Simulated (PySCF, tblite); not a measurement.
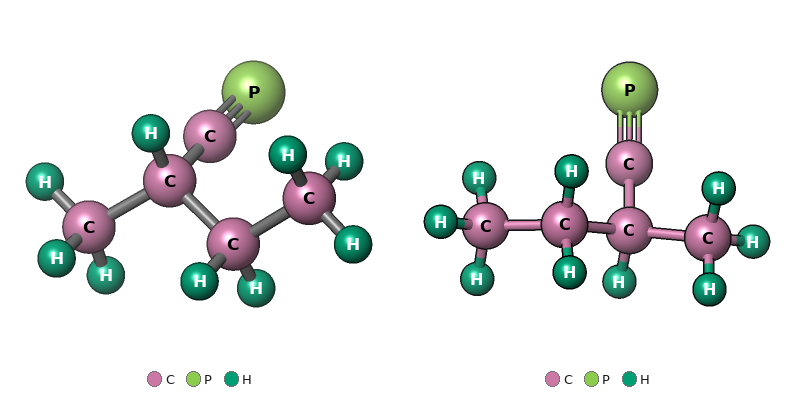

The same structure drawn twice, from different directions.

The computed structure is the end point of a GFN2-xTB optimisation. A GFN2-xTB frequency run at this geometry shows a minimum.

What does the picture show?

Formula C₅H₉P. Its SMILES string is `CC[C@H](C)C#P`. It has no ring. This geometry has C1 symmetry. Coordination: 4 C tetrahedral; 1 C linear.

The parts below concern this one geometry. Atoms keep their numbers from picture to picture.

Geometry

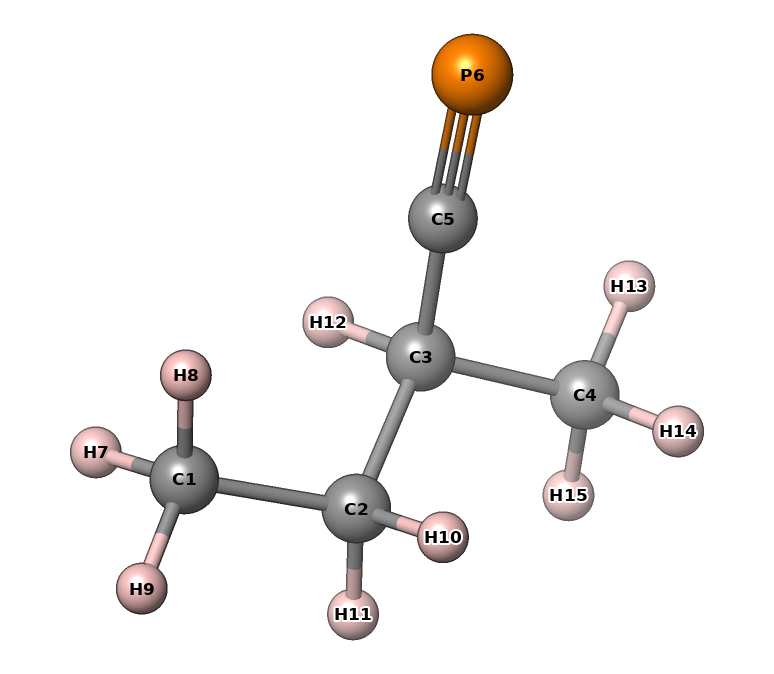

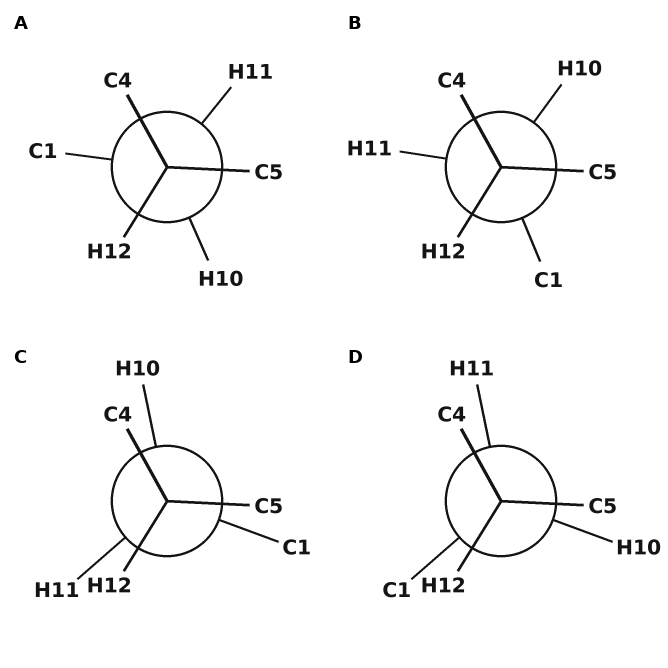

Depth is shown by fading: the farther an atom, the more it takes the colour of the background. Bonds that would overlap in a projection are set slightly apart. A GFN2-xTB frequency run at this geometry shows a minimum.

Which Newman projection shows the view along C3–C2, with C3 in front?

B. The torsion angle C4–C3–C2–C1 is −174°, antiperiplanar (anti).

NMR shielding

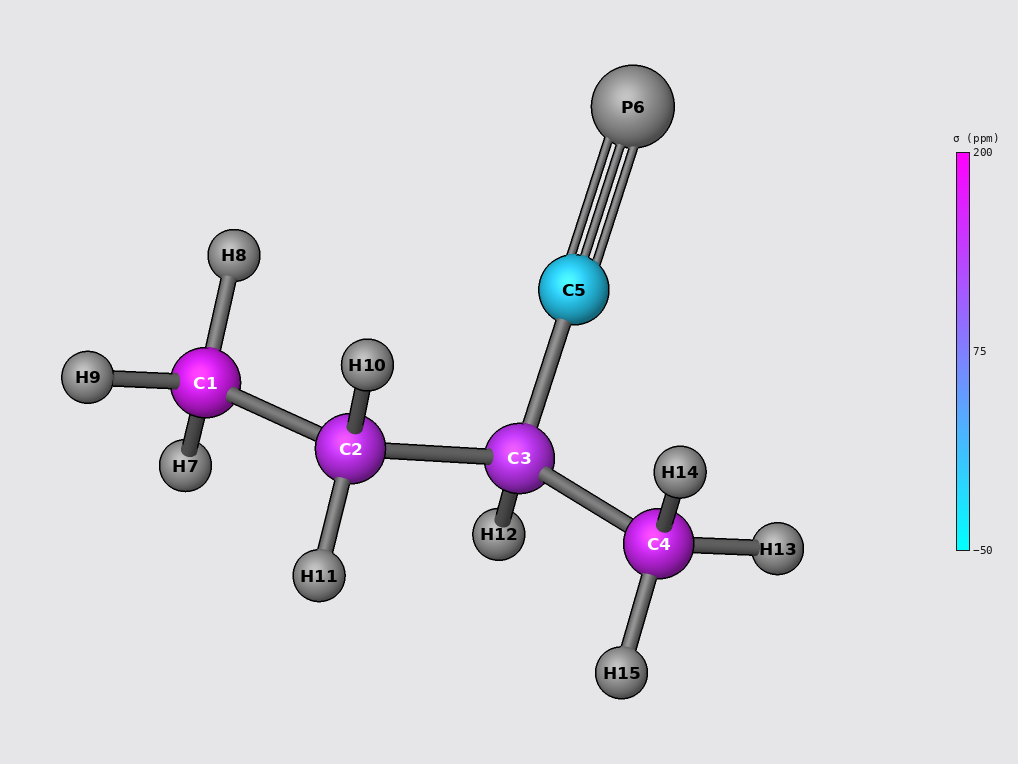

Atoms are coloured by their isotropic NMR shieldings (C only, the others grey). A GFN2-xTB frequency run at this geometry shows a minimum. Properties computed with GIAO PBE0/pcSseg-1 NMR shielding, non-relativistic, gas phase (PySCF 2.14.0).

Which C atom is the most shielded (lowest chemical shift)?

C1 (171.2 ppm).

Which C atom is the least shielded (highest chemical shift)?

C5 (−8.7 ppm).

How wide is the range of C shifts?

179.9 ppm.

List the isotropic NMR shieldings of the C atoms.

| atom | σ (ppm) |
| --- | --- |
| C1 | 171.2 |
| C2 | 150.7 |
| C3 | 145.7 |
| C4 | 160.4 |
| C5 | −8.7 |

Bond orders

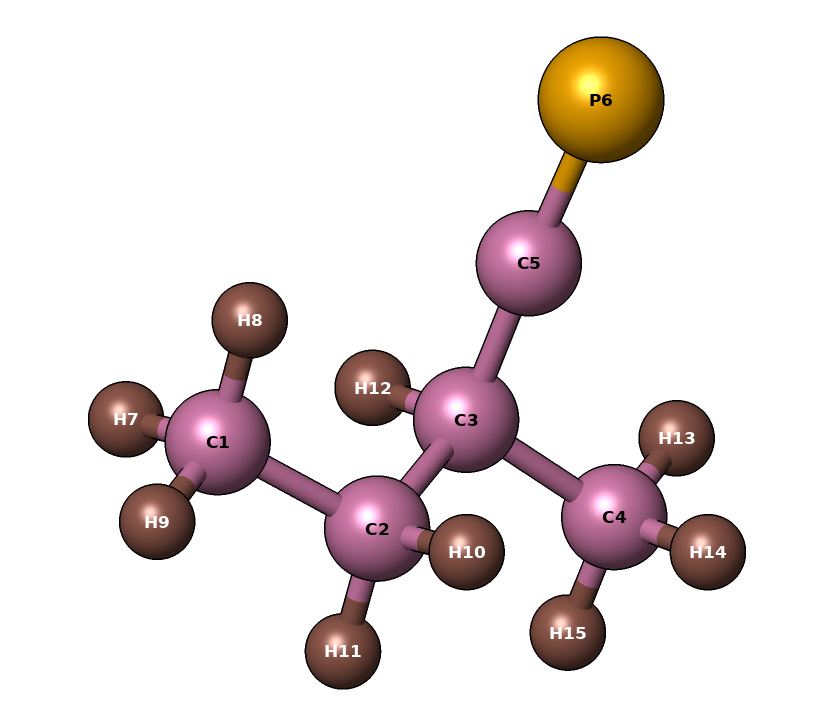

Every bond is drawn as one stick. A GFN2-xTB frequency run at this geometry shows a minimum. Method: PBE0/pcSseg-1 (PySCF 2.14.0).

Which bond has the highest Mayer bond order?

C5–P6, 2.79, at a length of 1.552 Å.

List the Mayer bond orders of C1–C2, C1–H7, C1–H8, C1–H9, C2–C3, C2–H10, C2–H11, C3–C4, C3–C5, C3–H12, C4–H13, C4–H14, C4–H15, C5–P6.

```csv
bond,Mayer order,length (Å)
C1–C2,1.06,1.523
C1–H7,0.96,1.089
C1–H8,0.96,1.088
C1–H9,0.97,1.087
C2–C3,1.00,1.539
C2–H10,0.95,1.093
C2–H11,0.95,1.093
C3–C4,1.03,1.534
C3–C5,0.95,1.446
C3–H12,0.92,1.099
C4–H13,0.96,1.088
C4–H14,0.96,1.088
C4–H15,0.96,1.088
C5–P6,2.79,1.552
```

Electronic properties

A GFN2-xTB frequency run at this geometry shows a minimum. Level of theory: PBE0/pcSseg-1, gas phase (PySCF 2.14.0).

Computed properties:

- dipole moment: 1.71 D
- HOMO energy (Kohn–Sham orbital): −7.42 eV
- LUMO energy (Kohn–Sham orbital): −0.93 eV
- HOMO–LUMO gap: 6.49 eV

Charges

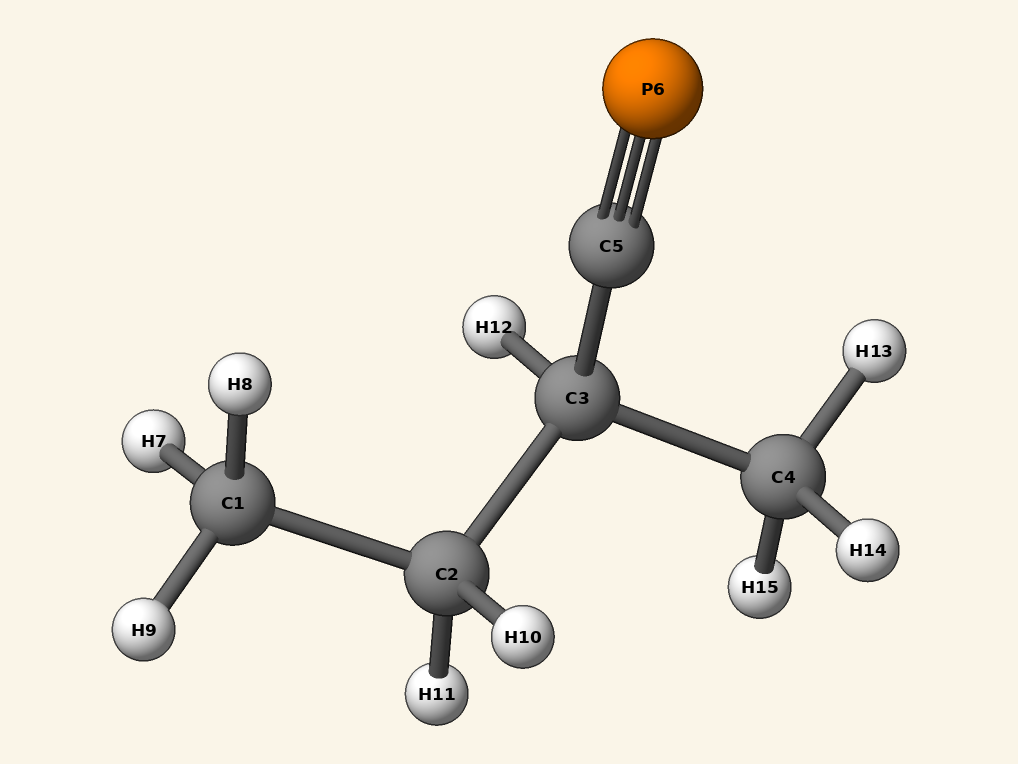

The questions are on ESP-fitted charges. A GFN2-xTB frequency run at this geometry shows a minimum. Method: PBE0/pcSseg-1, gas phase (PySCF 2.14.0).

List the ESP-fitted charges.

| atom | value (e) |
| --- | --- |
| C1 | −0.33 |
| C2 | −0.01 |
| C3 | 0.42 |
| C4 | −0.64 |
| C5 | −0.37 |
| P6 | 0.05 |
| H7 | 0.07 |
| H8 | 0.09 |
| H9 | 0.10 |
| H10 | 0.05 |
| H11 | 0.02 |
| H12 | 0.04 |
| H13 | 0.18 |
| H14 | 0.17 |
| H15 | 0.15 |

The geometry is semi-empirical. Around P such bond lengths and angles can be off by a tenth of an ångström or more and by several degrees, and values that hang on the shape move with them.

Wall-clock times with 15 atoms in the input: PBE0/pcSseg-1 NMR shielding in PySCF, 24 s, on one thread of Arm Neoverse V1. The times give a sense of scale. The hosts were shared, so the times are rough.
